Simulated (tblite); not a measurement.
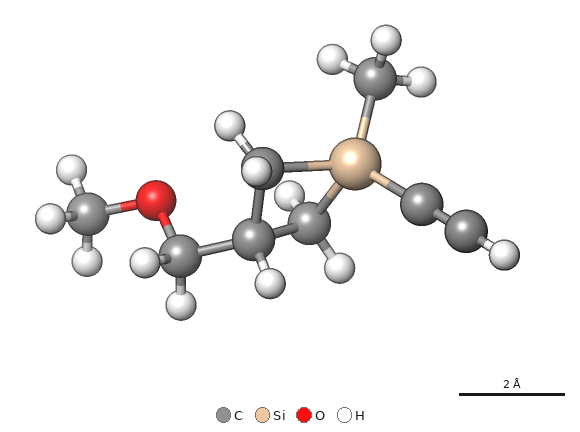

This is the input geometry for a relaxation of C$_{8}$H$_{14}$OSi. A ball-and-stick model, seen at a tilt.

Method: GFN2-xTB geometry optimisation, gas phase (tblite 0.8.0).

```xyz
24

C     3.8745   -1.3238    1.8960
C     3.0577   -0.7566    1.1923
Si    1.8309    0.0970    0.1355
C     2.4691    1.2452   -1.1441
C     0.3104    0.7936    1.0231
C    -0.4149   -0.5838    0.7759
C    -1.9306   -0.5273    0.6183
O    -2.2625    0.3734   -0.4295
C    -3.6699    0.4500   -0.6185
C     0.4034   -0.9635   -0.5073
H     4.5761   -1.8199    2.5122
H     1.6624    1.6966   -1.7162
H     3.1201    0.7219   -1.8337
H     3.0567    2.0490   -0.6914
H     0.4490    1.0711    2.0682
H    -0.1337    1.6478    0.5016
H    -0.2001   -1.2848    1.6063
H    -2.3166   -1.5357    0.3888
H    -2.3894   -0.1830    1.5627
H    -4.0801   -0.5231   -0.8831
H    -4.1626    0.8353    0.2912
H    -3.8738    1.1549   -1.4351
H     0.6275   -2.0209   -0.6072
H    -0.0153   -0.5937   -1.4520
```

What does the optimiser find from here?

The atom that moves furthest after the best rigid fit is H22 (1.66 Å). By element the largest moves are H 1.66 Å, C 1.21 Å, O 0.67 Å, Si 0.39 Å. Among the contacts that change: Si3–C4 1.834 → 1.895 Å, C5–C6 1.576 → 1.543 Å, C2–Si3 1.830 → 1.858 Å, C6–C10 1.569 → 1.543 Å. Bond angles that change, for instance: C4–Si3–C5 112.1° → 120.0°, C2–Si3–C4 117.5° → 109.9°, Si3–C10–H24 113.1° → 118.2°. Among other motions, torsion angles change about C5–C6 by about 45°, C6–C10 by about 45°, Si3–C5 by about 30°. After 137 geometry steps the energy has fallen by 36.8 kJ/mol. Cost: 2.2 s on 1 thread of Intel(R) Xeon(R) Processor @ 2.70GHz, with other jobs on the host.

Final geometry:

```xyz
24

C     4.3009   -0.6741    1.1790
C     3.1848   -0.4187    0.8118
Si    1.4653   -0.0101    0.2375
C     1.5395    1.2349   -1.1889
C     0.2246    0.2500    1.6703
C    -0.6342   -0.9280    1.1655
C    -1.9213   -0.4397    0.5170
O    -1.6051    0.4702   -0.5106
C    -2.7332    0.9821   -1.1599
C     0.3243   -1.5411    0.1239
H     5.2765   -0.9002    1.5029
H     0.5413    1.4807   -1.5326
H     2.1011    0.8291   -2.0242
H     2.0304    2.1501   -0.8732
H     0.6321    0.0601    2.6606
H    -0.3213    1.1880    1.7088
H    -0.9046   -1.6297    1.9590
H    -2.4852   -1.2928    0.1024
H    -2.5629    0.0505    1.2690
H    -3.3200    0.1835   -1.6334
H    -3.3862    1.5233   -0.4619
H    -2.3750    1.6684   -1.9256
H     0.7748   -2.4640    0.4821
H    -0.1584   -1.7526   -0.8256
```

After the run, drawn alike:

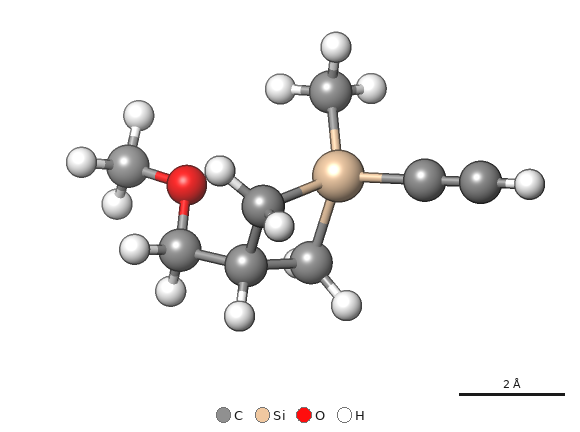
